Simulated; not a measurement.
# Spin waves in a free-standing Mn layer

A single flat layer of Mn atoms on a square lattice, 2.54 Å apart. Magnons computed with PBE, from exchange couplings between the atomic moments.

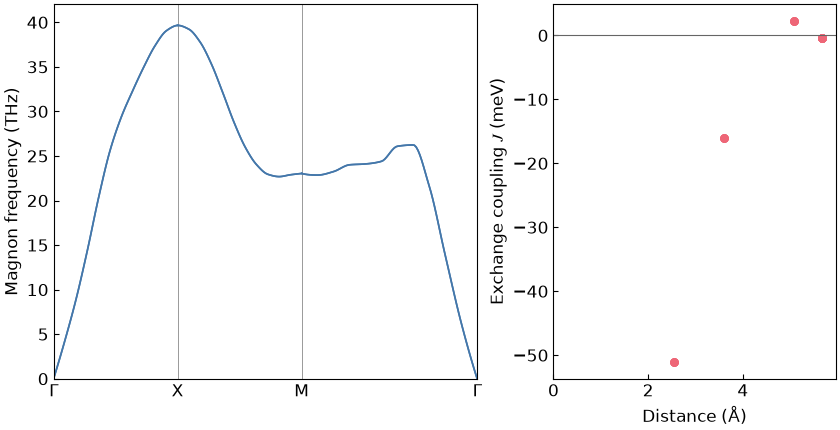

The order computed is antiferromagnetic, with moments of 3.55 μB on Mn. Of the magnetic orders that were compared for this material it has the lowest energy; the real crystal may still order differently. Two branches, one for each magnetic atom of the cell and coinciding, reach up to 39.66 THz, at X. From Γ towards X the energy starts out roughly in proportion to the wavevector, as it should in an antiferromagnet. The right-hand panel shows the strongest couplings. The largest, −51.0 meV between Mn atoms 2.54 Å apart, favours antiparallel moments. Energies are minus the sum of J e·e′ over all pairs, each counted twice, with unit vectors e. The energy of a magnon is set by couplings divided by the moment that turns. Here that is 3.9 μB an atom, more than the 3.6 μB inside the region counted as the atom: part of the spin density lies outside it. The calculation is adiabatic: no gap from magnetic anisotropy, and no damping, which in a metal can wash out the upper branches.

This is a model lattice, made to study magnetism, not a known crystal.

The run (SCF, exchange couplings and bands, from a saved state, PBE, spin-polarised, Mn, 2 atoms, k-mesh 7×14×1, cutoff 420 eV) took 40 s on 4 threads of Arm Neoverse V2, shared host. The earlier runs whose files it reads are not counted.
